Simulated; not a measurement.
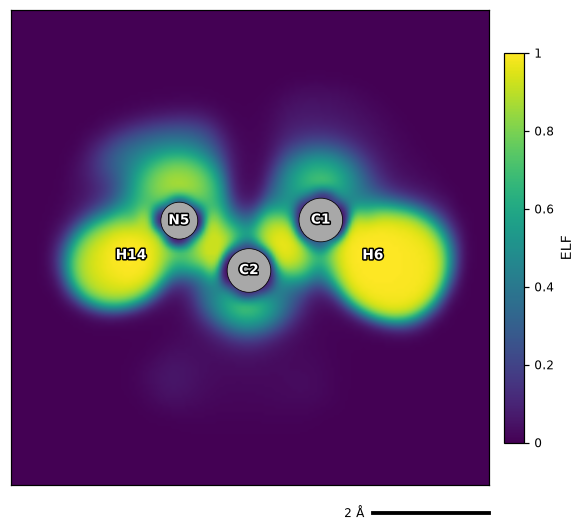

The picture shows: C3H9KN (SMILES CC(C)[NH2+][K]) (charge +1). ELF on the plane of atoms C2, C1 and H6. Grey discs cover the atomic cores.

Geometry: PBE0-D3(BJ)/pcseg-1.

All numbers below come from isolated molecule in a Gaussian basis; Kohn-Sham density functional theory, functional PBE0.

```xyz
14

C    -0.8922   -2.1186    0.6839
C     0.2935   -1.2668    0.2729
C     0.2576    0.1160    0.8948
K     1.6846   -2.2754    3.3612
N     1.5473   -1.9492    0.6678
H    -1.8317   -1.6614    0.3549
H    -0.9569   -2.2294    1.7777
H    -0.8454   -3.1213    0.2409
H     0.2613   -1.1469   -0.8217
H    -0.6358    0.6630    0.5747
H     0.2264    0.0694    1.9947
H     1.1287    0.7158    0.6027
H     1.6032   -2.8384    0.1665
H     2.3367   -1.4126    0.3017
```

> Read the bonding off the picture.

The plane passes through C, N and H nuclei.
C–N (1.48 Å): the ELF peaks at about 0.90 between the atoms (a covalent bond).
C–C (1.52 Å): the ELF peaks at about 0.95 between the atoms: a covalent bond.
N–H (1.02 Å): the ELF climbs to about 1 towards the hydrogen, as it does in any bond to H: an ordinary covalent bond to hydrogen.
C–H (1.10 Å): the ELF climbs to about 1 towards the hydrogen: an ordinary covalent bond to hydrogen.

Run time: the run behind this (14 atoms in its input) took 3.3 s of wall time on 2 threads of AMD EPYC 9R45 (Zen 5). The command was `dft run input.yaml --threads 2 --pin off --max-ram 4350MiB --events-out events.jsonl --progress --plain --runs-dir runs`. The host was shared, so the time is rough. The program was a development build.
